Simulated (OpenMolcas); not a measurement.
H₂O: single-point calculation

H₂O, computed with CASPT2/ANO-RCC-VTZP, DKH2 (OpenMolcas 26.06).

The geometry comes from this level: PBE0-D4/def2-TZVP.

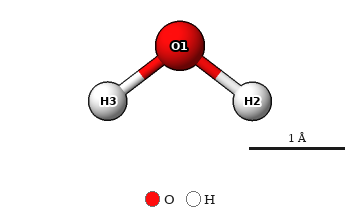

**Figure 1.** The structure as given in the input (ball-and-stick view, seen on its broad side; atoms are numbered from 1 in the order of the input).

## Results in brief

- outcome: converged
- total energy: −76.375845 hartree
- CASSCF energy: −76.169654 hartree
- basis functions: 58
- hardware: 1 thread of Arm Neoverse V2, 24 GiB of memory available, shared host
- wall time: 2.9 s
- peak memory: 0.4 GiB

## Input file
```
&GATEWAY
  COORD
  struct.xyz
  BASIS
  ANO-RCC-VTZP
  GROUP
  NoSym

&SEWARD

&RASSCF
  FILEORB
  $CurrDir/step2.RasOrb
  SPIN
  1
  NACTEL
  4 0 0
  INACTIVE
  3
  RAS2
  4
  ORBLISTING
  Nothing
  ORBAPPEAR
  Compact

&CASPT2
  IMAGINARY
  0.2
```

## File struct.xyz
```
3

O     -0.302700     0.200200    -0.140600
H      0.466500     0.548400     0.315300
H     -0.163800    -0.748600    -0.174700
```

Launch command:
```bash
export MOLCAS_MEM=1860
pymolcas step3.inp > step3.log
```

## Output
```
--- Start Module: gateway ---

                                              &GATEWAY

                       available to each process: 1.9 GB of memory, 1 thread

++    Symmetry information:
      ---------------------

                    Character Table for C1

                             E
                    a        1  x, y, xy, Rz, z, xz, Ry, yz, Rx, I
--

++    Basis set information:
      ----------------------

      Basis set label: O.ANO-RCC...4S3P2D1F.

      Electronic valence basis set:
      ------------------
      Associated Effective Charge   8.000000 au
      Associated Actual Charge      8.000000 au
      Nuclear Model: Point charge

      Shell  nPrim  nBasis  Cartesian Spherical Contaminant
         s      14       4        X
         p       9       3        X
         d       4       2                 X
         f       3       1                 X

      Basis set label: H.ANO-RCC...3S2P1D.

      Electronic valence basis set:
      ------------------
      Associated Effective Charge   1.000000 au
      Associated Actual Charge      1.000000 au
      Nuclear Model: Point charge

      Shell  nPrim  nBasis  Cartesian Spherical Contaminant
         s       8       3        X
         p       4       2        X
         d       3       1                 X
--

++    Molecular structure info:
      -------------------------

                    ************************************************
                    **** Cartesian Coordinates / bohr, angstrom ****
                    ************************************************

     Center  Label                x              y              z                     x              y              z
        1      O1              -0.572020       0.378323      -0.265695             -0.302700       0.200200      -0.140600
        2      H2               0.881557       1.036326       0.595831              0.466500       0.548400       0.315300
        3      H3              -0.309537      -1.414649      -0.330135             -0.163800      -0.748600      -0.174700

                    ***************************************
                    *    InterNuclear Distances / bohr    *
                    ***************************************

               1 O1            2 H2            3 H3
    1 O1       0.000000
    2 H2       1.813307        0.000000
    3 H3       1.813229        2.878089        0.000000

                    *******************************************
                    *    InterNuclear Distances / angstrom    *
                    *******************************************

               1 O1            2 H2            3 H3
    1 O1       0.000000
    2 H2       0.959561        0.000000
    3 H3       0.959519        1.523019        0.000000

                    **************************************
                    *    Valence Bond Angles / degree    *
                    **************************************
                          Atom centers                 Phi
                      2 H2       1 O1       3 H3       105.05
                      1 O1       2 H2       3 H3        37.47
                      1 O1       3 H3       2 H2        37.48
--

            Nuclear Potential Energy              9.17130075 au

--- Stop Module: gateway /rc=_RC_ALL_IS_WELL_ ---

--- Start Module: seward ---

                                              &SEWARD

                       available to each process: 1.9 GB of memory, 1 thread

               SEWARD will generate:
                  Multipole Moment integrals up to order  2
                  Kinetic Energy integrals
                  Nuclear Attraction integrals (point charge)
                  One-Electron Hamiltonian integrals
                  Velocity integrals
                  Relativistic Douglas-Kroll-Hess integrals:
                    - Parametrization         : EXP
                    - DKH order of Hamiltonian: 2
                    - DKH order of Properties : 0
                         - multipole moment operators
                         - electric potential operators
                         - contact operators
                  Orbital angular momentum around ( -0.4760   0.3148  -0.2211 )
                  Velocity quadrupole around ( -0.4760   0.3148  -0.2211 )
                  Atomic mean-field integrals
                  Two-Electron Repulsion integrals

                   Integrals are discarded if absolute value <: 1.00E-14
                   Integral cutoff threshold is set to       <: 1.00E-16

            Nuclear Potential Energy              9.17130075 au

      Basis set specifications :
      Symmetry species         a
      Basis functions           58

--- Stop Module: seward /rc=_RC_ALL_IS_WELL_ ---
--- Module seward spent 1 second ---

--- Start Module: rasscf ---

                                              &RASSCF

                       available to each process: 1.9 GB of memory, 1 thread

      Header of the ONEINT file:
      --------------------------

      OrdInt status: non-squared

      Cartesian coordinates in angstrom:
      -----------------------------------------------------
      No.  Label        X            Y            Z
      -----------------------------------------------------
       1   O1        -0.30270000   0.20020000  -0.14060000
       2   H2         0.46650000   0.54840000   0.31530000
       3   H3        -0.16380000  -0.74860000  -0.17470000
      -----------------------------------------------------
      Nuclear repulsion energy =    9.17130075

++    Wave function specifications:
      -----------------------------

      Number of closed shell electrons           6
      Number of electrons in active shells       4
      Max number of holes in RAS1 space          0
      Max nr of electrons in RAS3 space          0
      Number of inactive orbitals                3
      Number of active orbitals                  4
      Number of secondary orbitals              51
      Spin quantum number                      0.0
      State symmetry                             1
--

++    Orbital specifications:
      -----------------------

      Symmetry species                           1
                                                 a
      Frozen orbitals                            0
      Inactive orbitals                          3
      Active orbitals                            4
      RAS1 orbitals                              0
      RAS2 orbitals                              4
      RAS3 orbitals                              0
      Secondary orbitals                        51
      Deleted orbitals                           0
      Number of basis functions                 58
--

++    CI expansion specifications:
      ----------------------------

      Number of CSFs                            20
      Number of spin combinations               21
      Number of determinants                    36
      Number of root(s) required                 1
      Root chosen for geometry opt.              1
      CI root used                               1

      highest root included in the CI            1
      max. size of the explicit Hamiltonian     20
--

++    Optimization specifications:
      ----------------------------

      RASSCF algorithm: Conventional
      Maximum number of macro iterations       200
      Maximum number of SX iterations          100
      Threshold for RASSCF energy            1.000E-08
      Threshold for max MO rotation          1.000E-01
      Threshold for max BLB element          1.000E-04
      Level shift parameter                  5.000E-01
      Make Quasi-Newton update
--

      The MO-coefficients are taken from the file:
      step2.RasOrb
      Title: RASSCF average (pseudo-natural) orbitals

      Total molecular charge    0.00

      ************************************************************************************************************************
      *                                            Wave function control section                                             *
      ************************************************************************************************************************

                                         RASSCF iterations: Energy and convergence statistics
                                         ----------------------------------------------------

          iter iter root      energy       change     param      element    value   shift minimum  type update hh:mm:ss
 Nr of preliminary CI iterations:   1
        1   1    4    1   -76.16965406    0.00E+00  -7.24E-06    3  27 1 -1.37E-05   0.00   0.00    SX    NO    0:00:00
        2   1    4    1   -76.16965406   -2.08E-10   3.72E-06    2  47 1  2.20E-06   0.00   0.00    SX    NO    0:00:00
        3   1    3    1   -76.16965406   -1.53E-11   3.03E-06    3  27 1 -3.03E-06   0.00   0.00    SX    NO    0:00:00
        4   1    3    1   -76.16965406   -1.52E-11   2.50E-06    5  19 1 -6.55E-07   0.00   0.00    SX    NO    0:00:00
      Convergence after  4 iterations
        5   1    3    1   -76.16965406   -3.25E-12   2.50E-06    3  27 1 -7.56E-07   0.00   0.00    SX    NO    0:00:00

      ************************************************************************************************************************
                                                      Wave function printout:
                       occupation of active orbitals, and spin coupling of open shells (u,d: Spin up or down)
      ************************************************************************************************************************

      Note: transformation to natural orbitals
      has been made, which may change the order of the CSFs.

      printout of CI-coefficients larger than  0.05 for root  1
      energy=     -76.169654
      conf/sym  1111     Coeff  Weight
             1  2200  -0.98926 0.97864
             6  2020   0.07317 0.00535
            10  udud   0.08494 0.00721
            14  0202   0.07362 0.00542

      Natural orbitals and occupation numbers for root  1
      sym 1:   1.978115   1.978875   0.021749   0.021261

      ************************************************************************************************************************
      *                                                    Final results                                                     *
      ************************************************************************************************************************

++    Final optimization conditions:
      ------------------------------

      Average CI energy                             -76.16965406
      RASSCF energy for state  1                    -76.16965406
      Super-CI energy                                -0.00000000
      RASSCF energy change                           -0.00000000
      Max change in MO coefficients              -2.758E-06
      Max non-diagonal density matrix element     2.500E-06
      Maximum BLB matrix element                 -7.561E-07
      (orbital pair   3,  27 in symmetry   1)
      Norm of electronic gradient            1.589E-06
--

      Final state energy(ies):
      ------------------------

::    RASSCF root number  1 Total energy:    -76.16965406
      Von Neumann Entropy (Root   1) =  0.17148

      Mulliken population analysis for root number:  1
      -----------------------------------------------

++    Molecular charges:
      ------------------

      Mulliken charges per centre
      ---------------------------

                O1      H2      H3
      Total    8.3060  0.8470  0.8470

      N-E     -0.3060  0.1530  0.1530

      Total electronic charge=   10.000000

      Total            charge=   -0.000000
--

      Expectation values of various properties for root number:  1
      -----------------------------------------------------------

++    Molecular properties:
      ---------------------

      Charge (e):
                      =   -0.0000
      Dipole Moment (debye):
      Origin of the operator (angstrom)=   -0.2519    0.1666   -0.1170
                   X=  1.4286E+00               Y= -9.4487E-01               Z=  6.6356E-01           Total=  1.8368E+00
      Quadrupole Moment (debye*angstrom):
      Origin of the operator (angstrom)=   -0.2519    0.1666   -0.1170
                  XX= -6.1567E+00              XY=  5.7286E-01              XZ=  8.3451E-01              YY= -4.8435E+00
                  YZ=  6.2442E-01              ZZ= -7.0554E+00
      In traceless form (debye*angstrom)
                  XX= -2.0723E-01              XY=  8.5928E-01              XZ=  1.2518E+00              YY=  1.7626E+00
                  YZ=  9.3663E-01              ZZ= -1.5553E+00
--

      LoProp population analysis for root number:  1
      -----------------------------------------------

++    LoProp analysis:
      ----------------

++    Static properties:
      ------------------

      LoProp Charges per center

                   O1       H2       H3
      Nuclear      8.0000   1.0000   1.0000
      Electronic  -8.6610  -0.6695  -0.6695

      Total       -0.6610   0.3305   0.3305
--

      Natural Bond Order analysis for root number:  1

++    Natural Bond Order analysis
      ---------------------------
      Based on LoProp computed density
      -------------------------------------------------------------------------------------
      Atom A       Atom B       Bond Order
      -------------------------------------------------------------------------------------
      NBO located      0.999 non-bonded electrons on atom O1
      The remaining    4.697 electrons are to be considered as diffuse
--

--

      Average orbitals are written to the RASORB file
      Natural orbitals for root   1 are written to the RASORB.1 file
      Spin density orbitals for root   1 are written to the SPDORB.1 file

--- Stop Module: rasscf /rc=_RC_ALL_IS_WELL_ ---

--- Start Module: caspt2 ---

                                              &CASPT2

                       available to each process: 1.9 GB of memory, 1 thread

++    Wave function specifications:
      -----------------------------

      Number of closed shell electrons           4
      Number of electrons in active shells       4
      Max number of holes in RAS1 space          0
      Max number of electrons in RAS3 space      0
      Number of inactive orbitals                2
      Number of active orbitals                  4
      Number of secondary orbitals              51
      Spin quantum number                      0.0
      State symmetry                             1
      Number of CSFs                            20
      Number of CASSCF root(s) available         1
      CASPT2 state passed to geometry opt.       1
      A file JOBMIX will be created
      This is a CASSCF or RASSCF reference function
--

++    Orbital specifications:
      -----------------------

      Symmetry species                           1
                                                 a
      Frozen orbitals                            1
      Inactive orbitals                          2
      Active orbitals                            4
      Secondary orbitals                        51
      Deleted orbitals                           0
      Number of basis functions                 58
--

++    CASPT2 specifications:
      ----------------------

      Type of calculation                        SS-CASPT2
      Fock operator                              state-specific
      IPEA shift                                 0.25
      Real shift                                 0.00
      Imaginary shift                            0.20
      The input orbitals will be transformed to quasi-canonical
--

--------------------------------------------------------------------------------
 Estimated memory requirements:
  POLY3 :                   250840
  RHS:                      283073
  SIGMA :                   303040
  PRPCTL:                        0
 Available workspace:    232487105

++ CASPT2 computation for group   1

********************************************************************************
 Multi-State initialization phase begins for group   1
--------------------------------------------------------------------------------
********************************************************************************
 Compute H0 matrices for state    1
--------------------------------------------------------------------------------
--------------------------------------------------------------------------------
 H0 matrices have been computed.

********************************************************************************
  CASPT2 EQUATION SOLUTION
--------------------------------------------------------------------------------

  Total nr of CASPT2 parameters:
   Before reduction:       54479
   After  reduction:       52045

 Variance of |WF0>:       1.2327440912

 The contributions to the second order correlation energy in atomic units.
-----------------------------------------------------------------------------------------------------------------------------
  IT.      VJTU        VJTI        ATVX        AIVX        VJAI        BVAT        BJAT        BJAI        TOTAL       RNORM
-----------------------------------------------------------------------------------------------------------------------------
   1    -0.000065   -0.001084   -0.005600   -0.046056   -0.005810   -0.034473   -0.051408   -0.057471   -0.201966    0.030550
   2    -0.000069   -0.001234   -0.005831   -0.048072   -0.005991   -0.034785   -0.051742   -0.057957   -0.205681    0.007719
   3    -0.000067   -0.001240   -0.005858   -0.048259   -0.005990   -0.034795   -0.051738   -0.057931   -0.205879    0.002219
   4    -0.000067   -0.001252   -0.005850   -0.048187   -0.005980   -0.034772   -0.051701   -0.057890   -0.205698    0.000605
   5    -0.000066   -0.001252   -0.005848   -0.048180   -0.005979   -0.034771   -0.051702   -0.057890   -0.205688    0.000180
   6    -0.000066   -0.001253   -0.005848   -0.048182   -0.005979   -0.034773   -0.051705   -0.057894   -0.205700    0.000049
   7    -0.000066   -0.001253   -0.005848   -0.048182   -0.005979   -0.034774   -0.051705   -0.057894   -0.205701    0.000014
   8    -0.000066   -0.001253   -0.005848   -0.048182   -0.005979   -0.034774   -0.051705   -0.057894   -0.205700    0.000004
   9    -0.000066   -0.001253   -0.005848   -0.048182   -0.005979   -0.034774   -0.051705   -0.057894   -0.205700    0.000001
-----------------------------------------------------------------------------------------------------------------------------

  FINAL CASPT2 RESULT:

      Reference energy:         -76.1696540648
      E2 (Non-variational):      -0.2056998416
      Shift correction:          -0.0004909462
      E2 (Variational):          -0.2061907877
      Total energy:             -76.3758448525
      Residual norm:              0.0000003196
      Reference weight:           0.95621

      Contributions to the CASPT2 correlation energy
      Active & Virtual Only:         -0.0406212224
      One Inactive Excited:          -0.0999529067
      Two Inactive Excited:          -0.0651257125

++ Denominators, etc.
--------------------------------------------------------------------------------------------------------------
 Report on small energy denominators, large coefficients, and large energy contributions.
CASE  SYMM ACTIVE-MIX  NON-ACTIVE INDICES          DENOMINATOR     RHS VALUE       COEFFICIENT     CONTRIBUTION
AIVX     1  Mu1.0009  In1.002 Se1.010               2.95793040      0.07548581     -0.02710069     -0.00204572
AIVX     1  Mu1.0005  In1.003 Se1.011               2.29805643     -0.06993779      0.03116484     -0.00217960
AIVX     1  Mu1.0009  In1.003 Se1.011               2.42893924     -0.12940446      0.05492875     -0.00710802
AIVX     1  Mu1.0009  In1.002 Se1.020               4.00178517     -0.10836066      0.02704743     -0.00293088
AIVX     1  Mu1.0005  In1.003 Se1.027               3.81390526      0.10383069     -0.02613371     -0.00271348
AIVX     1  Mu1.0009  In1.003 Se1.027               3.94478808      0.19190186     -0.04674580     -0.00897061
BJAIP    1  Se1.011 In1.003 Se1.011 In1.003         1.63264147      0.05391792     -0.03253670     -0.00175431
BJAIP    1  Se1.011 In1.003 Se1.027 In1.003         3.14849031     -0.08617868      0.02726143     -0.00234935
--

   (Skipping property calculation,
    use PROP keyword to activate)
--

  Total CASPT2 energies:
::    CASPT2 Root  1     Total energy:    -76.37584485

  A NEW JOBIPH FILE NAMED 'JOBMIX' IS PREPARED.
********************************************************************************
--- Stop Module: caspt2 /rc=_RC_ALL_IS_WELL_ ---

.##################.
.# Happy landing! #.
.##################.

    Timing: Wall=2.70 User=2.22 System=0.40
```
